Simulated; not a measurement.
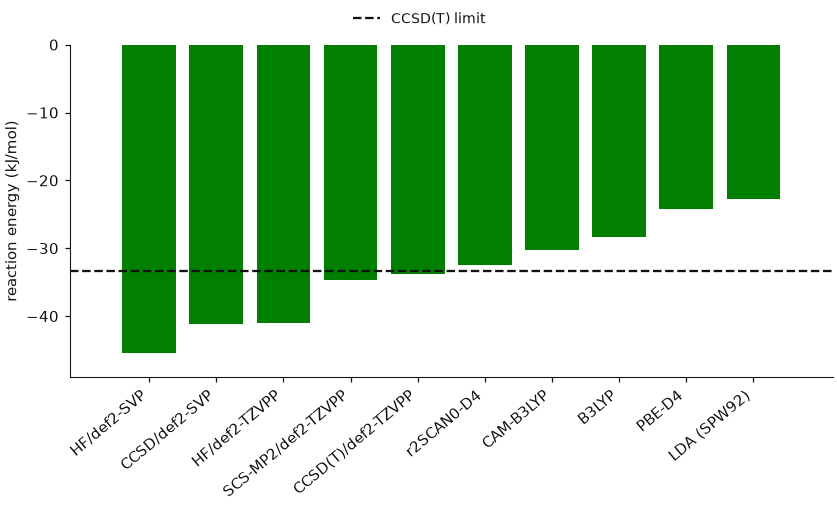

Electronic reaction energy of CH₄O₂Zn (C[O][Zn][OH]) + SiH₄O (O[SiH3]) → ZnSiH₄O₂ ([OH][Zn][O][SiH3]) + CH₄O (CO) (SMILES in brackets) at several levels (functionals in def2-TZVPP unless a basis is named), isolated molecules at PBE0-D4 triple-zeta geometries, minima by their frequencies, no zero-point or thermal terms. The line is frozen-core CCSD(T) at the basis limit (MP2 extrapolated from triple and quadruple zeta, plus CCSD(T) less MP2 in a smaller set). Choice of cores on heavy atoms: Zn/Cu 3s3p. No dispersion term is added to CAM-B3LYP and B3LYP. The distance of HF/def2-SVP, CCSD/def2-SVP, SCS-MP2/def2-TZVPP and CCSD(T)/def2-TZVPP to the limit includes basis error.

Question: What do zero-point energy and temperature add?

Answer: Zero-point change 1.9 kJ/mol; at 298.15 K and 1 bar the CCSD(T) limit plus thermal terms gives an enthalpy of reaction of −30.7 and a free energy of −35.3 kJ/mol (harmonic PBE0-D4 modes, ideal gas).

Question: Give the values.

Answer:
```csv
level,kJ/mol,less CCSD(T) limit
HF/def2-SVP,−45.4,−12.0
CCSD/def2-SVP,−41.2,−7.8
HF/def2-TZVPP,−41.1,−7.7
SCS-MP2/def2-TZVPP,−34.7,−1.3
CCSD(T)/def2-TZVPP,−33.9,−0.5
r2SCAN0-D4,−32.4,1.0
CAM-B3LYP,−30.2,3.2
B3LYP,−28.3,5.1
PBE-D4,−24.2,9.2
LDA (SPW92),−22.8,10.6
CCSD(T) limit,−33.4,0.0
```

Caveats: no scalar relativity up to krypton; one conformer of each flexible molecule.
